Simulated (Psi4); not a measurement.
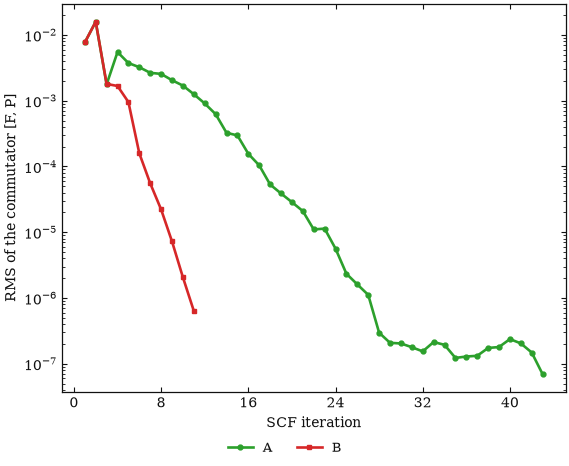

Two SCF runs that differ in one setting.
C2HS (SMILES [CH]=C=S), multiplicity 2; UKS TPSS, 6-311++G(3df,3pd) in Psi4.

A: damping_percentage set to 40
B: usual settings

How did each SCF end?

Answer. Run B converged in 11 iterations. Run A converged in 43 iterations. Damping keeps part of the old density at each step, which slows an SCF that didn't need it. Both end at the same energy within 1 meV.

Timing: of two timed runs behind this (inputs of 4 atoms), the shorter took 17 s of wall time and the longer 51 s, on one thread of Intel Xeon Platinum 8488C (Sapphire Rapids). The hosts were shared with other jobs, which can slow a run.
